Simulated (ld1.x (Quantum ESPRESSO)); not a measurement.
# Sm: generating and testing a PAW potential

Aim: build the potential from the settings below, then test how well it stands in for the atom: other configurations, scattering, ghost states and the plane-wave cutoff that it needs.

Method: ld1.x (Quantum ESPRESSO) 7.5, PBEsol, scalar-relativistic.

**1. The atom and the settings**

The settings as typed:

```
element                 : samarium (Sm, Z = 62)
type                    : PAW
frozen core             : [Kr] 4d10
valence charge          : 16
reference configuration : 4f6 5s2 5p6 5d0 6s2 6p0
partial waves           : 5s (bound): rcut 1.80, rcutus 2.10 bohr; 6s (bound): rcut 1.80, rcutus 2.10 bohr; 5p (bound): rcut 2.20, rcutus 2.60 bohr; 6p (bound, empty): rcut 2.20, rcutus 2.60 bohr; 5d (bound, empty): rcut 3.20, rcutus 3.85 bohr; 5d channel at 1.7 Ry: rcut 3.20, rcutus 3.85 bohr; 4f (bound): rcut 1.25, rcutus 1.40 bohr; 4f channel at 3.35 Ry: rcut 1.25, rcutus 1.40 bohr
local potential         : all-electron potential smoothed inside 2.14 bohr (lloc = -1)
core correction         : a·sin(br)/r model core inside 1.30 bohr
augmentation charge     : BESSEL, radius 0.95 bohr
```

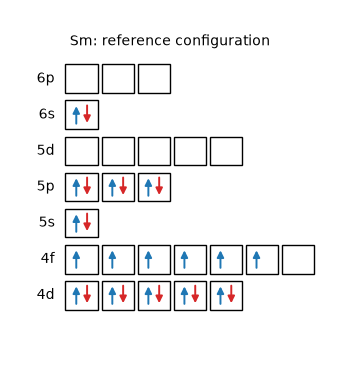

The outer shells as boxes. The arrows follow Hund's rule for the drawing; the calculation itself is spin-unpolarised.

An earlier all-electron run gives the scale for the radii.

All-electron outer shells of the reference configuration (PBEsol, scalar-relativistic, ld1.x):

| shell | level (eV) | outermost node (bohr) | outermost maximum (bohr) |
| --- | --- | --- | --- |
| 4p | -247.18 | 0.30 | 0.56 |
| 4d | -128.69 | 0.28 | 0.59 |
| 5s | -43.30 | 0.69 | 1.27 |
| 5p | -23.25 | 0.74 | 1.43 |
| 6s | -3.60 | 1.70 | 3.66 |
| 4f | -2.51 | – | 0.61 |
| 5d | -1.70 | 0.84 | 2.17 |
| 6p | -1.19 | 2.06 | 4.94 |

**2. The generation run**

The input, Sm.in:

```
 &input
   title='Sm', zed=62., rel=1, dft='PBESOL', iswitch=3,
   config='[Xe] 4f6 5d0 6s2 6p0',
   nld=4, rlderiv=4.20, eminld=-5.0, emaxld=5.0, deld=0.02
 /
 &inputp
   pseudotype=3, lpaw=.true., tm=.true., lloc=-1, rcloc=2.14,
   nlcc=.true., rcore=1.30,
   which_augfun='BESSEL', rmatch_augfun=0.95,
   file_pseudopw='Sm.UPF', file_wfcaegen='ae.wfc', file_wfcncgen='nc.wfc', file_beta='beta', file_chi='chi', file_wfcusgen='us.wfc'
 /
8
5S  1  0   2.00   0.00  1.80  2.10  0.0
6S  2  0   2.00   0.00  1.80  2.10  0.0
5P  2  1   6.00   0.00  2.20  2.60  0.0
6P  3  1   0.00   0.00  2.20  2.60  0.0
5D  3  2   0.00   0.00  3.20  3.85  0.0
5D  3  2   0.00   1.70  3.20  3.85  0.0
4F  4  3   6.00   0.00  1.25  1.40  0.0
4F  4  3   0.00   3.35  1.25  1.40  0.0
 &test
   configts(1)='4f6 5s2 5p6 5d0 6s2 6p0'
 /
```

Launch:

```
ld1.x < Sm.in > Sm.out
```

The output, Sm.out (without the banner and most projector matrices):

```text
     Program LD1 v.7.5
     --------------------------- All-electron run ----------------------------

     Sm
     scalar relativistic calculation

     atomic number is 62.00
     dft =PBESOL   lsd =0 sic =0 latt =0  beta=0.20 tr2=1.0E-14
     Exchange-correlation= PBESOL
                           (   1   4  10   8   0   0   0)
     mesh =1259 r(mesh) =  99.27220 a.u. xmin = -7.00 dx = 0.01250
     1 Ry =  13.60569312 eV, c = 137.03599908

     n l     nl                  e(Ry)          e(Ha)          e(eV)
     1 0     1S 1( 2.00)     -3429.4609     -1714.7305    -46660.1929
     2 0     2S 1( 2.00)      -560.4290      -280.2145     -7625.0243
     2 1     2P 1( 6.00)      -499.9710      -249.9855     -6802.4517
     3 0     3S 1( 2.00)      -122.7710       -61.3855     -1670.3848
     3 1     3P 1( 6.00)      -103.8747       -51.9373     -1413.2867
     4 0     4S 1( 2.00)       -24.3776       -12.1888      -331.6737
     4 1     4P 1( 6.00)       -18.1675        -9.0837      -247.1809
     3 2     3D 1(10.00)       -78.2849       -39.1424     -1065.1201
     5 0     5S 1( 2.00)        -3.1824        -1.5912       -43.2991
     5 1     5P 1( 6.00)        -1.7085        -0.8543       -23.2454
     4 2     4D 1(10.00)        -9.4584        -4.7292      -128.6883
     4 3     4F 1( 6.00)        -0.1844        -0.0922        -2.5083
     5 2     5D 1( 0.00)        -0.1249        -0.0624        -1.6991
     6 0     6S 1( 2.00)        -0.2646        -0.1323        -3.6004
     6 1     6P 1( 0.00)        -0.0876        -0.0438        -1.1916

     final scf error:  2.8E-15 reached in  29 iterations

     Etot =  -20847.073605 Ry,  -10423.536802 Ha, -283638.885979 eV

     Ekin =   22284.230085 Ry,   11142.115042 Ha,  303192.396016 eV
     Encl =  -50759.764611 Ry,  -25379.882306 Ha, -690621.780299 eV
     Eh   =    8091.569994 Ry,    4045.784997 Ha,  110091.418222 eV
     Exc  =    -463.109072 Ry,    -231.554536 Ha,   -6300.919916 eV

     normalization and overlap integrals

     s(1S/1S) =  1.000000  <r> =   0.0227  <r2> =    0.0007  r(max) =   0.0144
     s(2S/2S) =  1.000000  <r> =   0.0970  <r2> =    0.0111  r(max) =   0.0819
     s(2P/2P) =  1.000000  <r> =   0.0855  <r2> =    0.0089  r(max) =   0.0662
     s(3S/3S) =  1.000000  <r> =   0.2550  <r2> =    0.0743  r(max) =   0.2341
     s(3P/3P) =  1.000000  <r> =   0.2534  <r2> =    0.0744  r(max) =   0.2283
     s(4S/4S) =  1.000000  <r> =   0.5793  <r2> =    0.3787  r(max) =   0.5408
     s(4P/4P) =  1.000000  <r> =   0.6134  <r2> =    0.4280  r(max) =   0.5615
     s(3D/3D) =  1.000000  <r> =   0.2310  <r2> =    0.0628  r(max) =   0.1869
     s(5S/5S) =  1.000000  <r> =   1.4093  <r2> =    2.2363  r(max) =   1.2654
     s(5P/5P) =  1.000000  <r> =   1.6611  <r2> =    3.1422  r(max) =   1.4339
     s(4D/4D) =  1.000000  <r> =   0.6709  <r2> =    0.5225  r(max) =   0.5903
     s(4F/4F) =  1.000000  <r> =   1.0190  <r2> =    1.4706  r(max) =   0.6129
     s(5D/5D) =  1.000000  <r> =   3.3263  <r2> =   13.9297  r(max) =   2.1660
     s(6S/6S) =  1.000000  <r> =   4.2999  <r2> =   20.9977  r(max) =   3.6615
     s(6P/6P) =  1.000000  <r> =   5.9959  <r2> =   41.4113  r(max) =   4.9425

     ------------------------ End of All-electron run ------------------------

     --------------------- Generating PAW atomic setup --------------------

      Generating local potential from pseudized AE potential:
      Matching radius rcloc =   2.1400

      Local pseudo, rcloc= 2.166 Estimated cut-off energy=     5.35 Ry

      Computing core charge for nlcc:

       r > 1.31 : true rho core
       r < 1.31 : rho core = a sin(br)/r    a=   3.13  b=   2.14

      Integrated core pseudo-charge :   2.27
      Wfc-us  5S rcutus= 2.112  Estimated cut-off energy=    12.13 Ry
      Wfc-us  6S rcutus= 2.112  Estimated cut-off energy=    23.89 Ry
      Wfc-us  5P rcutus= 2.580  Estimated cut-off energy=    12.78 Ry
      Wfc-us  6P rcutus= 2.580  Estimated cut-off energy=    23.46 Ry
      Wfc-us  5D rcutus= 3.849  Estimated cut-off energy=     7.75 Ry
      Wfc-us  5D rcutus= 3.849  Estimated cut-off energy=     8.06 Ry
      Wfc-us  4F rcutus= 1.416  Estimated cut-off energy=    78.85 Ry
      Wfc-us  4F rcutus= 1.416  Estimated cut-off energy=    67.25 Ry

     Required augmentation: BESSEL   radius:    0.950000
     Suggested rho cutoff for augmentation: 167.35 Ry

     Estimated PAW energy = -596.470522 Ryd

     The PAW screened D coefficients
     5.57115     2.06759     0.00000     0.00000     0.00000     0.00000
     0.00000     0.00000
     2.06759     0.72796     0.00000     0.00000     0.00000     0.00000
     0.00000     0.00000
     0.00000     0.00000     0.23264     0.45413     0.00000     0.00000
     0.00000     0.00000
     0.00000     0.00000     0.45413     0.16156     0.00000     0.00000
     0.00000     0.00000
     0.00000     0.00000     0.00000     0.00000    -0.07280     0.04075
     0.00000     0.00000
     0.00000     0.00000     0.00000     0.00000     0.04075     0.24748
     0.00000     0.00000
     0.00000     0.00000     0.00000     0.00000     0.00000     0.00000
    -3.29712    -0.19694
     0.00000     0.00000     0.00000     0.00000     0.00000     0.00000
    -0.19694     0.61792

     The PAW descreened D coefficients (US)
    -3.12093    -1.29466     0.00000     0.00000     0.00000     0.00000
     0.00000     0.00000
    -1.29466    -0.58665     0.00000     0.00000     0.00000     0.00000
     0.00000     0.00000
     0.00000     0.00000     1.66473    -1.16663     0.00000     0.00000
     0.00000     0.00000
     0.00000     0.00000    -1.16663    -0.96878     0.00000     0.00000
     0.00000     0.00000
     0.00000     0.00000     0.00000     0.00000     4.33630     3.77029
     0.00000     0.00000
     0.00000     0.00000     0.00000     0.00000     3.77029     1.75715
     0.00000     0.00000
     0.00000     0.00000     0.00000     0.00000     0.00000     0.00000
     3.10683     4.13280
     0.00000     0.00000     0.00000     0.00000     0.00000     0.00000
     4.13280     3.30478

     ------------------- End of pseudopotential generation -------------------

     [... the all-electron block is printed once more ...]


     Computing logarithmic derivative in   4.17509
     Computing logarithmic derivative in   4.17509
     Computing the partial wave expansion
     R is outside the sphere for l=    0 j= 0.00
     R is outside the sphere for l=    0 j= 0.00
     R is outside the sphere for l=    1 j= 0.00
     R is outside the sphere for l=    1 j= 0.00
     R is outside the sphere for l=    2 j= 0.00
     R is outside the sphere for l=    2 j= 0.00
     R is outside the sphere for l=    3 j= 0.00
     R is outside the sphere for l=    3 j= 0.00

     ---------------------- Testing the pseudopotential ----------------------

     Sm
     scalar relativistic calculation

     atomic number is 62.00   valence charge is 16.00
     dft = SLA  PW   PSX  PSC   lsd =0 sic =0 latt =0  beta=0.20 tr2=1.0E-14
     mesh =1259 r(mesh) =  99.27220 xmin = -7.00 dx = 0.01250

     n l     nl             e AE (Ry)        e PS (Ry)    De AE-PS (Ry)
     4 3     4F   1( 6.00)       -0.18435       -0.18434       -0.00001
     1 0     5S   1( 2.00)       -3.18243       -3.18248        0.00005
     2 1     5P   1( 6.00)       -1.70850       -1.70852        0.00001
     3 2     5D   1( 0.00)       -0.12488       -0.12487       -0.00002
     2 0     6S   1( 2.00)       -0.26463       -0.26465        0.00003
     3 1     6P   1( 0.00)       -0.08758       -0.08761        0.00003

     eps = 6.7E-15  iter = 12

     Etot =  -20847.073605 Ry,  -10423.536802 Ha, -283638.885979 eV
     Etotps =  -596.470525 Ry,    -298.235263 Ha,   -8115.394923 eV

     Ekin =     315.973626 Ry,     157.986813 Ha,    4299.040193 eV
     Encl =    -598.186492 Ry,    -299.093246 Ha,   -8138.741844 eV
     Ehrt =     148.851367 Ry,      74.425683 Ha,    2025.226015 eV
     Ecxc =    -463.109026 Ry,    -231.554513 Ha,   -6300.919287 eV
     (Ecc =      -2.337511 Ry,      -1.168756 Ha,     -31.803463 eV)

     ---------------------- End of pseudopotential test ----------------------
```

It took 4 s on 1 thread of Neoverse-V1, shared host. This counts the later configuration tests of the new file too.

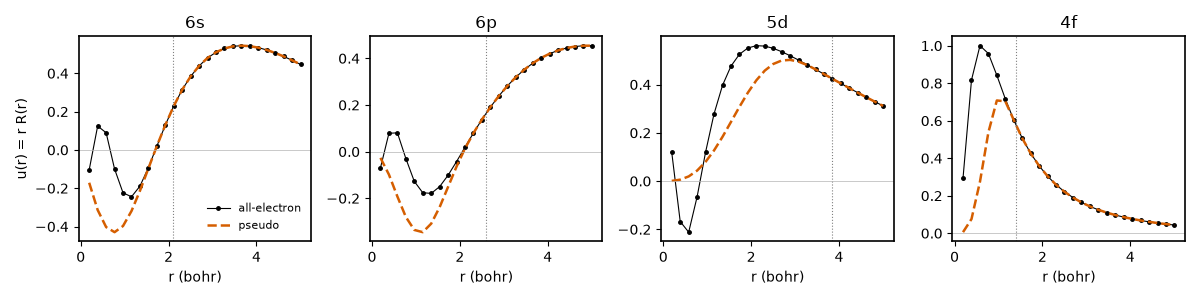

Bound waves of the atom and their pseudo partners (6s, 6p, 5d, 4f), with the matching radii dotted. The curves join 26 sampled radii, too few to resolve the innermost nodes.

(Continued in part 2 of 2.)
